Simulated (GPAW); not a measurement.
InP (honeycomb monolayer), treated twice.

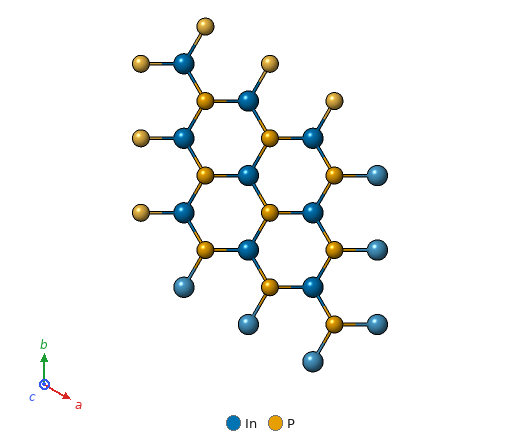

The structure (indium blue, phosphorus orange). 3×3×1 cells are drawn. Some periodic images of atoms are drawn too.

The cell holds 2 atoms: 1 In and 1 P. Its edges and angles: a = 4.130 Å, b = 4.130 Å, c = 11.400 Å, α = 90.0°, β = 90.0°, γ = 120.0°. Vacuum lies along c.

```xyz
2
Lattice="4.1299 0.0000 0.0000 -2.0650 3.5766 0.0000 0.0000 0.0000 11.4000" Properties=species:S:1:pos:R:3
In    0.0000    2.3844    5.4666
P     2.0650    1.1922    5.9338
```

The structure was relaxed with LDA. The runs that relaxed it are not among those shown.

The first (GPAW, one-shot HSE06 on LDA, PAW, 6×6×1 mesh, static) moved the gap on the mesh from 1.19 eV to 2.17 eV.

Question: What gap does the second give (GPAW, one-shot Hartree-Fock on LDA, PAW, 6×6×1 mesh, static)?

6.96 eV, that is +4.79 eV from the first. Without screening, exchange opens the gap far too much.

Wall times in the study that this comes from, which may hold more runs than are used here (GPAW, InP, 2 atoms, cutoff 450 eV), all on 8 MPI ranks of AMD EPYC 7R43 (Zen 3), shared host:

| run | level | k-mesh | wall time |
| --- | --- | --- | --- |
| SCF | LDA | 9×9×1 | 6.9 s |
| hybrid levels | HSE06 on LDA | 6×6×1 | 5.1 s |
| hybrid levels | Hartree-Fock on LDA | 6×6×1 | 4.6 s |

Each time is that of one step. Some steps read the files of earlier runs, which need not all be listed here.

[Paths, hosts, dates, memory and timing lines, banners, echoed tables and standing remarks are left out of the program output.]

[Logs are printed without paths, hosts, clocks, repeated set-up lines and the standing remarks that a program may print on its own settings, such as how far it seeks lower states.]

[Runs of the session that timed out or met a known fault of the program may be left out.]

[Hosts, paths, dates, database ids (printed as entryN), source tags and the programs' standing remarks are cut or masked in the printed files.]
